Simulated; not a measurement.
# Bond angles in 63GeO₂–37SiO₂ (mol %) glass

A 63GeO₂–37SiO₂ (mol %) glass at 3.05 g/cm³. The cell comes from a melt at 4000 K, run with the pair potential of Pedone and co-workers (2006) and cooled to 300 K at 25 K/ps. After that the atoms were relaxed with PBE in the fixed cell. At this density PBE finds a pressure of −2.1 GPa: the cell would rather shrink.

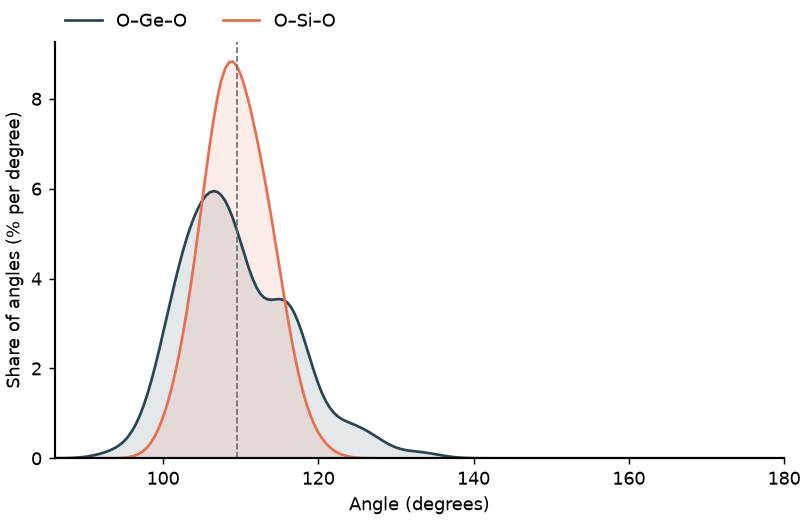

The O–Ge–O angles average 109.5° with a standard deviation of 7.0°; every Ge atom has four neighbours, and a regular tetrahedron has 109.5° (dashed). The O–Si–O angles average 109.5° with a standard deviation of 3.7°; every Si atom has four neighbours, and a regular tetrahedron has 109.5° (dashed). The curves are smoothed by 2.5°.

Values given without a source come from calculations.

Measured cost: 3.4 min on 4 threads of Arm Neoverse V2, shared host (relaxation of atoms, PBE, Si13Ge22O70, 105 atoms, k-mesh 1×1×1, cutoff 420 eV).
